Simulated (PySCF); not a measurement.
# C$_{3}$H$_{11}$NOSi: what the fields show

The calculation's input:

```
{"job": {"kind": "uv", "xc": "wB97X-D", "basis": "def2-SVPD", "nstates": 8, "ntriplets": 3}, "charge": 0, "multiplicity": 1}
C      2.466089     1.084526    -0.119444
C      1.736279    -0.205382    -0.480115
N      0.439657    -0.262096     0.152692
Si    -0.925189    -1.079417    -0.497436
O     -2.180195    -0.941830     0.521113
C     -2.835667     0.207071     0.957616
H      1.868137     1.944188    -0.410715
H      2.640977     1.132006     0.953628
H      3.424774     1.132809    -0.629027
H      2.356848    -1.068260    -0.195633
H      1.578280    -0.257147    -1.558724
H      0.521876    -0.219887     1.159469
H     -0.887952    -2.538719    -0.558774
H     -1.149358    -0.443569    -1.799714
H     -3.485994    -0.069590     1.789564
H     -2.129403     0.970567     1.291627
H     -3.446155     0.626760     0.153475
```

Launched as:

```sh
OMP_NUM_THREADS=1 python probes_run.py task.json out
```

Geometry: GFN2-xTB.

These are results of wB97X-D/def2-SVPD, SCF density, gas phase in PySCF, not measurements.

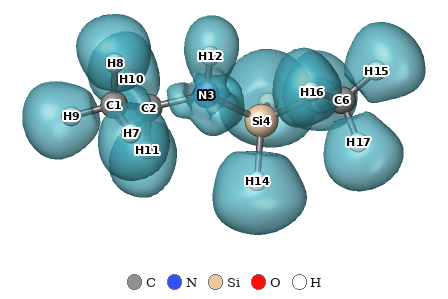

Figure 1. Isosurface of the electron localisation function at 0.75 (cyan), seen from one side. Only the valence region is drawn (cores and ρ < 0.01 e/Å³ removed).

Where are the electrons localised?

At this value the surface marks out one region between bonded C–C atoms (shared pairs), ten regions around hydrogen nuclei, one region on O in which the atom's valence shell and bonds are merged and one joined region spread over several atoms (H, N), in which their bonds and any lone pairs are merged.


C–O (1.39 Å): the ELF peaks at about 0.90 between the atoms; a shared but strongly polarised pair. C–N (1.44 Å): the ELF peaks at about 0.95 between the atoms; a covalent bond.

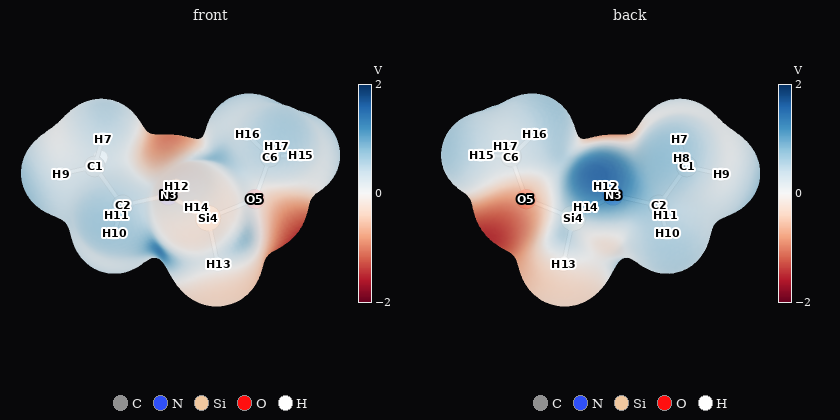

Figure 2. The electrostatic potential painted on the density surface at 0.002 e/bohr³, seen from the front and from behind; red is negative and blue positive.

Where is the surface potential most negative and most positive?

The most negative region (about −1.4 V) lies over O5, the most positive (about +1.5 V) over H12. O5 is a likely acceptor of a hydrogen bond.

What dipole moment does the calculation give?

Its dipole moment is 1.55 D.

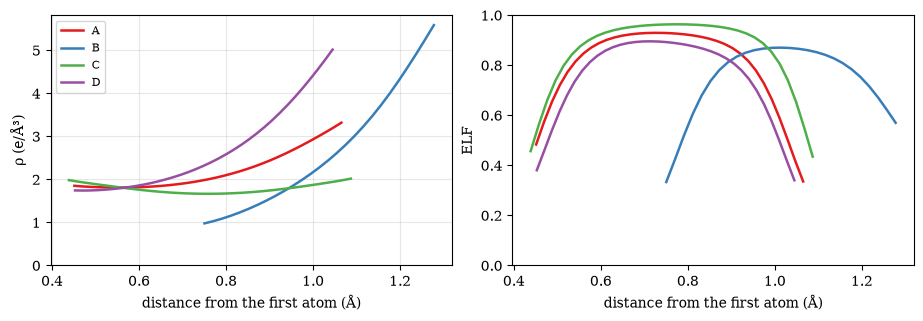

Figure 3. Total electron density and electron localisation function along straight lines between neighbouring atoms. The curves leave out the atomic cores.

Which curve belongs to which contact (C–C, C–N, C–O and Si–O)? The first atom named is at distance zero.

Curve A: C–N (1.44 Å): ρ is about 1.9 e/Å³ halfway; the ELF peaks at about 0.95 between the atoms: localised, covalent bonding. Curve B: Si–O (1.62 Å): ρ is about 1.2 e/Å³ halfway; the ELF peaks at about 0.85 between the atoms (a short, strongly polar bond). Curve C: C–C (1.53 Å): ρ at the midpoint is about 1.7 e/Å³; the ELF peaks at about 0.95 between the atoms; a shared electron pair. Curve D: C–O (1.39 Å): ρ at the midpoint is about 2.1 e/Å³, with its minimum of 1.7 e/Å³ about 0.5 Å from C; the ELF peaks at about 0.90 between the atoms (a polar covalent bond).

Cost: the TDDFT wB97X-D/def2-SVPD run behind this (17 atoms in its input) needed 89 s on one thread of Arm Neoverse N1, with a peak memory of 0.89 GiB. The host was shared with other jobs.
